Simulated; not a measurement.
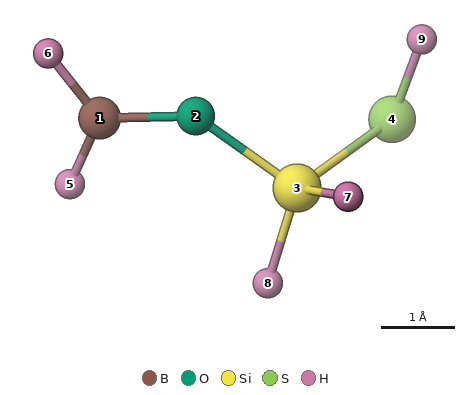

Fig. 1: The input geometry (ball-and-stick view, seen at a tilt; atoms are numbered from 1 in the order of the input).

# Nudged elastic band of BSiH₅SO

- system: BSiH₅SO, SMILES BO[SiH2]S
- method: RKS r2SCANh-D4/6-31G

One setting was made poor on purpose. It belongs to a series of runs on one base structure; here: band between the two ends. Figures and captions count atoms from 1; the log counts them from 0 in places.

**Input**
```yaml
crystal:
  periodic: [false, false, false]
  atoms:
    - { symbol: B, position_ang: [-0.605064, 1.700519, 0.690167] }
    - { symbol: O, position_ang: [0.222777, 0.834079, 0.025781] }
    - { symbol: Si, position_ang: [0.546381, -0.864051, 0.110223] }
    - { symbol: S, position_ang: [-0.487541, -1.942356, -1.527944] }
    - { symbol: H, position_ang: [-1.287181, 1.298814, 1.59497] }
    - { symbol: H, position_ang: [-0.608239, 2.841872, 0.343336] }
    - { symbol: H, position_ang: [2.026221, -0.990601, -0.008727] }
    - { symbol: H, position_ang: [-0.02488, -1.452357, 1.360347] }
    - { symbol: H, position_ang: [0.217527, -1.425909, -2.588164] }
basis:
  gaussian: { orbitals: "6-31G" }
hamiltonian:
  xc: r2scanh
  dispersion: d4
neb:
  order_check: false
  images: 9
  f_tol: 0.03
  max_iterations: 23
  initial_path: linear
  final_atoms:
    - { symbol: B, position_ang: [-0.58673616, 1.67380319, 0.63352266] }
    - { symbol: O, position_ang: [0.41359563, 0.89917254, 0.10894222] }
    - { symbol: Si, position_ang: [0.74065632, -0.80213344, 0.0615019] }
    - { symbol: S, position_ang: [0.37927157, -1.6452857, -1.95702809] }
    - { symbol: H, position_ang: [-1.49704775, 1.15329746, 1.22403629] }
    - { symbol: H, position_ang: [-0.51368718, 2.85462086, 0.48393686] }
    - { symbol: H, position_ang: [2.19686756, -0.9836224, 0.294397] }
    - { symbol: H, position_ang: [-0.13851853, -1.47194557, 1.07562749] }
    - { symbol: H, position_ang: [-0.99440046, -1.67789694, -1.92494732] }
```

Machine: 1 thread of Arm Neoverse V1, 24 GiB of memory available, shared host.

Launched with:
```bash
dft run input.yaml --threads 1 --pin off --max-ram 2048MiB --backend cpu --events-out ev --progress --plain --runs-dir out
```

**Log**
```
Engine: dft, aarch64-unknown-linux-gnu
Functional definition: r2SCANh
  parameter a = 0.1
  parameter k0 = 0.174
  parameter k1 = 0.065
  parameter a1 = 4.9479
  exchange = (1 - a)*r2scan_x(k0 = k0, k1 = k1, a1 = a1) + a*exact_x
  correlation = r2scan_c
694 factors; integrals over basis functions are off by at most 2.2e-4 eV
mean field evaluation 1: about -21509.3438 eV, gradient 4.4e1 eV
mean field evaluation 2: about -21497.9641 eV, gradient 8.7e1 eV
mean field evaluation 4: about -21512.9359 eV, gradient 3.8e0 eV
mean field evaluation 8: about -21513.0017 eV, gradient 1.1e-1 eV
mean field evaluation 16: about -21513.0017 eV, gradient 1.3e-5 eV
mean field -21513.00172386 eV, -790.5882313157 hartree, gradient 1.3e-5 eV, S^2 0.000000; 0 other end points of the search recorded, 0 dependent functions left out
the calculation of the forces begins
reference -21513.00173258 eV, -790.5882316362 hartree; 24, 24 occupied and 30, 30 virtual orbitals, 694 factors
694 factors; integrals over basis functions are off by at most 2.3e-4 eV
mean field evaluation 32: about -21512.9752 eV, gradient 1.3e-5 eV
mean field -21512.97519528 eV, -790.5872564081 hartree, gradient 1.3e-5 eV, S^2 0.000000; 0 other end points of the search recorded, 0 dependent functions left out
[... from here on the field's lines of each further geometry are left out, up to the last ...]
NEB iter   1: max|band force component| = 7.180e-1 eV/Å  barrier→ = 0.2627 eV  barrier← = 0.2362 eV  Δτ_max = 0.1996 Å  (274 SCF iters)
NEB iter   2: max|band force component| = 3.447e-1 eV/Å  barrier→ = 0.1392 eV  barrier← = 0.1128 eV  CI = image 5  Δτ_max = 0.1902 Å  (244 SCF iters)
NEB iter   3: max|band force component| = 1.954e-1 eV/Å  barrier→ = 0.1198 eV  barrier← = 0.0933 eV  CI = image 5  Δτ_max = 0.0922 Å  (251 SCF iters)
NEB iter   4: max|band force component| = 2.047e-1 eV/Å  barrier→ = 0.1138 eV  barrier← = 0.0873 eV  CI = image 5  Δτ_max = 0.0462 Å  (246 SCF iters)
NEB iter   5: max|band force component| = 3.724e-1 eV/Å  barrier→ = 0.1110 eV  barrier← = 0.0845 eV  CI = image 5  Δτ_max = 0.0231 Å  (255 SCF iters)
NEB iter   6: max|band force component| = 9.669e-2 eV/Å  barrier→ = 0.1085 eV  barrier← = 0.0820 eV  CI = image 5  Δτ_max = 0.0229 Å  (253 SCF iters)
NEB iter   7: max|band force component| = 3.516e-2 eV/Å  barrier→ = 0.1080 eV  barrier← = 0.0816 eV  CI = image 5  Δτ_max = 0.0375 Å  (204 SCF iters)
NEB iter   8: max|band force component| = 3.824e-2 eV/Å  barrier→ = 0.1078 eV  barrier← = 0.0813 eV  CI = image 5  Δτ_max = 0.0187 Å  (216 SCF iters)
NEB iter   9: max|band force component| = 3.092e-2 eV/Å  barrier→ = 0.1075 eV  barrier← = 0.0810 eV  CI = image 5  Δτ_max = 0.0188 Å  (204 SCF iters)
NEB iter  10: max|band force component| = 2.304e-2 eV/Å  barrier→ = 0.1072 eV  barrier← = 0.0807 eV  CI = image 5  Δτ_max = 0.0187 Å  (205 SCF iters)
NEB iter  11: max|band force component| = 3.189e-2 eV/Å  barrier→ = 0.1070 eV  barrier← = 0.0805 eV  CI = image 5  Δτ_max = 0.0188 Å  (23 SCF iters)
NEB iter  12: max|band force component| = 5.759e-2 eV/Å  barrier→ = 0.1067 eV  barrier← = 0.0803 eV  CI = image 5  Δτ_max = 0.0094 Å  (225 SCF iters)
NEB iter  13: max|band force component| = 6.339e-2 eV/Å  barrier→ = 0.1066 eV  barrier← = 0.0801 eV  CI = image 5  Δτ_max = 0.0047 Å  (205 SCF iters)
NEB iter  14: max|band force component| = 3.474e-2 eV/Å  barrier→ = 0.1066 eV  barrier← = 0.0801 eV  CI = image 5  Δτ_max = 0.0047 Å  (194 SCF iters)
the calculation of the forces begins
reference -21512.97183805 eV, -790.5871330324 hartree; 24, 24 occupied and 30, 30 virtual orbitals, 694 factors
694 factors; integrals over basis functions are off by at most 2.2e-4 eV
mean field -21512.89493463 eV, -790.5843068836 hartree, gradient 1.2e-5 eV, S^2 0.000000; 1 other end points of the search recorded, 0 dependent functions left out
the calculation of the forces begins
reference -21512.89494324 eV, -790.5843072001 hartree; 24, 24 occupied and 30, 30 virtual orbitals, 694 factors
NEB iter  15: max|band force component| = 2.396e-2 eV/Å  barrier→ = 0.1065 eV  barrier← = 0.0800 eV  CI = image 5  Δτ_max = 0.0000 Å  (432 SCF iters)
```

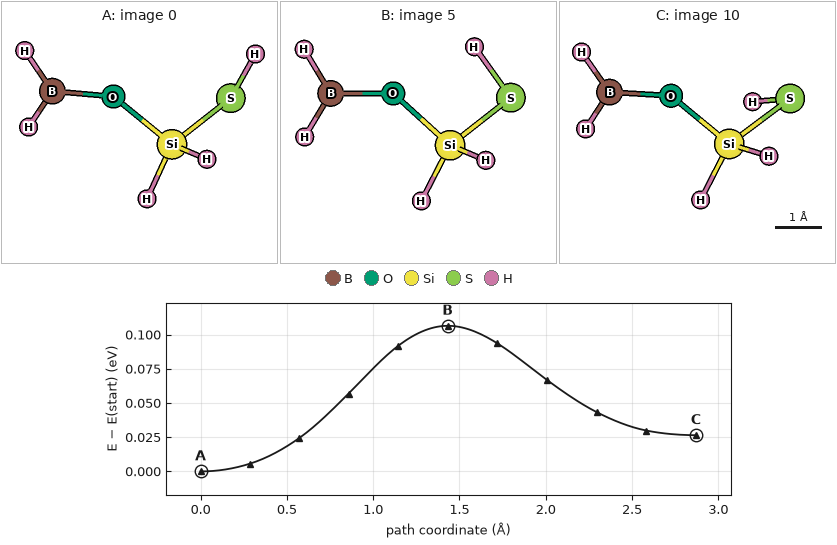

Fig. 2: Images of the last band (counted from 0; ball-and-stick, seen at a tilt) above the energy along the path; the line is a cubic interpolation that uses the forces. The highest image is number 5, 0.107 eV above the start and 0.080 eV above the end (the climbing image); the end lies 0.026 eV above the start. The path is 2.87 Å long. The band converged in 15 iterations.

```
Total energy: -21512.94288583 eV, -790.5860690580 hartree
Atom 0 at    -0.477201     1.682708     0.481201 Å, force    -0.001169     0.004304     0.000062 eV/Å
Atom 1 at     0.294391     0.712361    -0.105272 Å, force    -0.004845    -0.000227    -0.000974 eV/Å
Atom 2 at     0.582060    -0.967178     0.217595 Å, force     0.002379    -0.006367     0.001672 eV/Å
Atom 3 at    -0.030984    -2.075396    -1.621778 Å, force     0.002390     0.000872     0.003669 eV/Å
Atom 4 at    -1.145374     1.414434     1.443373 Å, force     0.004202    -0.000578     0.001477 eV/Å
Atom 5 at    -0.453422     2.772905    -0.001184 Å, force    -0.000231    -0.001555    -0.001878 eV/Å
Atom 6 at     2.042118    -1.162838     0.446560 Å, force     0.000729     0.000825     0.002374 eV/Å
Atom 7 at    -0.237232    -1.390089     1.399701 Å, force    -0.000779    -0.000466    -0.000808 eV/Å
Atom 8 at    -0.574356    -0.986898    -2.260206 Å, force    -0.002675     0.003193    -0.005595 eV/Å
Dipole moment:     0.005720     0.069766     0.298822 e Å
this run last wrote the band of iteration 15 to [file]; this run last wrote the band within `neb.f_tol` of iteration 10 to [file]
```

**The last band as extended XYZ (Å, eV, eV/Å)**
```
9
Properties=species:S:1:pos:R:3:forces:R:3 image=0 energy=-21513.04940
B    -0.6051    1.7005    0.6902   -0.0149   0.0046   0.0136
O     0.2228    0.8341    0.0258    0.0073   0.0080  -0.0149
Si    0.5464   -0.8641    0.1102   -0.0006  -0.0053   0.0011
S    -0.4875   -1.9424   -1.5279   -0.0045   0.0017   0.0036
H    -1.2872    1.2988    1.5950    0.0008   0.0018  -0.0022
H    -0.6082    2.8419    0.3433    0.0013  -0.0018  -0.0014
H     2.0262   -0.9906   -0.0087    0.0064  -0.0059   0.0019
H    -0.0249   -1.4524    1.3603    0.0015  -0.0036   0.0028
H     0.2175   -1.4259   -2.5882    0.0026   0.0005  -0.0045
9
Properties=species:S:1:pos:R:3:forces:R:3 image=1 energy=-21513.04376
B    -0.5891    1.6893    0.6281    0.0228   0.0174   0.0081
O     0.2712    0.8027    0.0345   -0.0151  -0.0159   0.0084
Si    0.5699   -0.8983    0.1571   -0.0021   0.0160  -0.0244
S    -0.4873   -1.9401   -1.4931   -0.0058   0.0094   0.0045
H    -1.3086    1.3219    1.5174   -0.0092  -0.0060  -0.0005
H    -0.5782    2.8152    0.2340   -0.0051   0.0049   0.0104
H     2.0499   -1.0467    0.0611   -0.0039   0.0008  -0.0100
H    -0.0157   -1.4791    1.4045   -0.0011   0.0023   0.0019
H     0.0879   -1.2650   -2.5436    0.0195  -0.0289   0.0016
9
Properties=species:S:1:pos:R:3:forces:R:3 image=2 energy=-21513.02504
B    -0.5635    1.6827    0.5767   -0.0124   0.0004   0.0191
O     0.2637    0.7573   -0.0021    0.0060   0.0273   0.0003
Si    0.5740   -0.9332    0.1862   -0.0090  -0.0074   0.0087
S    -0.4268   -1.9823   -1.4961   -0.0385   0.0047   0.0132
H    -1.2542    1.3644    1.5067   -0.0080   0.0103   0.0070
H    -0.5587    2.7869    0.1258    0.0002   0.0068   0.0099
H     2.0585   -1.0715    0.1648   -0.0058  -0.0004  -0.0316
H    -0.0503   -1.4925    1.4259    0.0109  -0.0033  -0.0009
H    -0.0426   -1.1118   -2.4878    0.0566  -0.0384  -0.0257
9
Properties=species:S:1:pos:R:3:forces:R:3 image=3 energy=-21512.99243
B    -0.5353    1.6749    0.5325   -0.0187   0.0063   0.0140
O     0.2628    0.7276   -0.0527    0.0044   0.0149   0.0046
Si    0.5777   -0.9547    0.2049   -0.0094  -0.0105   0.0018
S    -0.3228   -2.0367   -1.5204   -0.0675   0.0076   0.0271
H    -1.2082    1.3804    1.4830   -0.0045   0.0134   0.0119
H    -0.5249    2.7717    0.0644   -0.0053   0.0023   0.0023
H     2.0615   -1.0923    0.2720   -0.0044   0.0032  -0.0370
H    -0.1034   -1.4678    1.4351    0.0189  -0.0120   0.0105
H    -0.2073   -1.0030   -2.4187    0.0864  -0.0251  -0.0353
9
Properties=species:S:1:pos:R:3:forces:R:3 image=4 energy=-21512.95753
B    -0.5065    1.6744    0.5009   -0.0201   0.0059   0.0076
O     0.2724    0.7127   -0.0884    0.0020   0.0053  -0.0046
Si    0.5811   -0.9652    0.2146   -0.0056  -0.0131   0.0060
S    -0.1834   -2.0746   -1.5653   -0.0551  -0.0091   0.0244
H    -1.1766    1.3938    1.4577    0.0031   0.0095   0.0109
H    -0.4856    2.7689    0.0278   -0.0045  -0.0037  -0.0035
H     2.0566   -1.1215    0.3664   -0.0004   0.0068  -0.0212
H    -0.1660   -1.4281    1.4275    0.0156  -0.0100   0.0109
H    -0.3921   -0.9602   -2.3412    0.0650   0.0084  -0.0306
9
Properties=species:S:1:pos:R:3:forces:R:3 image=5 energy=-21512.94288
B    -0.4772    1.6827    0.4812   -0.0012   0.0043   0.0001
O     0.2944    0.7124   -0.1053   -0.0048  -0.0002  -0.0010
Si    0.5821   -0.9672    0.2176    0.0024  -0.0064   0.0017
S    -0.0310   -2.0754   -1.6218    0.0024   0.0009   0.0037
H    -1.1454    1.4144    1.4434    0.0042  -0.0006   0.0015
H    -0.4534    2.7729   -0.0012   -0.0002  -0.0016  -0.0019
H     2.0421   -1.1628    0.4466    0.0007   0.0008   0.0024
H    -0.2372   -1.3901    1.3997   -0.0008  -0.0005  -0.0008
H    -0.5744   -0.9869   -2.2602   -0.0027   0.0032  -0.0056
9
Properties=species:S:1:pos:R:3:forces:R:3 image=6 energy=-21512.95578
B    -0.4471    1.6996    0.4685   -0.0125   0.0054  -0.0064
O     0.3399    0.7294   -0.0961    0.0184   0.0081   0.0064
Si    0.5876   -0.9585    0.2158   -0.0006   0.0029  -0.0054
S     0.0947   -2.0405   -1.6681    0.0466   0.0073  -0.0201
H    -1.1602    1.4248    1.3965    0.0038   0.0025   0.0025
H    -0.3958    2.7948   -0.0003    0.0074   0.0023   0.0059
H     2.0286   -1.2068    0.5004   -0.0005  -0.0094   0.0112
H    -0.2966   -1.3580    1.3601   -0.0143   0.0040  -0.0167
H    -0.7511   -1.0849   -2.1769   -0.0483  -0.0231   0.0227
9
Properties=species:S:1:pos:R:3:forces:R:3 image=7 energy=-21512.98257
B    -0.4146    1.7260    0.4644   -0.0072   0.0058  -0.0070
O     0.3911    0.7568   -0.0735    0.0182   0.0104   0.0157
Si    0.5878   -0.9431    0.2068    0.0056   0.0060  -0.0059
S     0.1883   -1.9934   -1.7085    0.0375   0.0197  -0.0205
H    -1.1751    1.4448    1.3525   -0.0027   0.0024  -0.0025
H    -0.3323    2.8268    0.0139    0.0125   0.0089   0.0134
H     2.0081   -1.2421    0.5375   -0.0021  -0.0062   0.0075
H    -0.3593   -1.3353    1.3027   -0.0159   0.0019  -0.0239
H    -0.8941   -1.2407   -2.0958   -0.0458  -0.0488   0.0233
9
Properties=species:S:1:pos:R:3:forces:R:3 image=8 energy=-21513.00602
B    -0.3810    1.7570    0.4619    0.0042   0.0100  -0.0006
O     0.4471    0.7883   -0.0407    0.0021   0.0076   0.0167
Si    0.5856   -0.9239    0.1946    0.0032   0.0087  -0.0050
S     0.2359   -1.9502   -1.7382    0.0176   0.0097  -0.0130
H    -1.2065    1.4670    1.2875   -0.0080  -0.0021  -0.0094
H    -0.2507    2.8679    0.0492    0.0145   0.0082   0.0138
H     1.9878   -1.2630    0.5571   -0.0004  -0.0004   0.0001
H    -0.4144   -1.3179    1.2418   -0.0081  -0.0003  -0.0167
H    -1.0038   -1.4250   -2.0133   -0.0251  -0.0414   0.0141
9
Properties=species:S:1:pos:R:3:forces:R:3 image=9 energy=-21513.01948
B    -0.3492    1.7895    0.4564   -0.0072   0.0009  -0.0107
O     0.4951    0.8151   -0.0058    0.0046  -0.0004   0.0111
Si    0.5804   -0.9059    0.1830    0.0018   0.0038  -0.0031
S     0.2430   -1.9219   -1.7566    0.0035   0.0051  -0.0049
H    -1.2606    1.4926    1.1837   -0.0025   0.0014  -0.0037
H    -0.1457    2.9124    0.1108    0.0096   0.0050   0.0112
H     1.9722   -1.2690    0.5587   -0.0001   0.0014  -0.0022
H    -0.4511   -1.3053    1.1968   -0.0030  -0.0007  -0.0069
H    -1.0840   -1.6076   -1.9271   -0.0067  -0.0165   0.0091
9
Properties=species:S:1:pos:R:3:forces:R:3 image=10 energy=-21513.02293
B    -0.4865    1.7428    0.5226    0.0015  -0.0034  -0.0047
O     0.4478    0.8894   -0.0015   -0.0020   0.0036   0.0054
Si    0.7184   -0.8206    0.0792    0.0020  -0.0010  -0.0074
S     0.1815   -1.8212   -1.8251   -0.0011   0.0008   0.0033
H    -1.3655    1.3093    1.2210    0.0005   0.0010  -0.0004
H    -0.3889    2.9028    0.2637   -0.0004  -0.0009   0.0015
H     2.1818   -1.0348    0.2221   -0.0008  -0.0003   0.0002
H    -0.1024   -1.3673    1.2095   -0.0009   0.0001   0.0021
H    -1.1863   -1.8003   -1.6916    0.0012   0.0001  -0.0001
```

**Summary**

| quantity | value |
| --- | --- |
| outcome | converged |
| barrier, forward | 0.106 eV |
| barrier, backward | 0.080 eV |
| wall time | 9.7 min |
| peak memory | 0.14 GiB |

**Remarks**

A deliberately poor setting: straight start. The order of the saddle point was not checked.
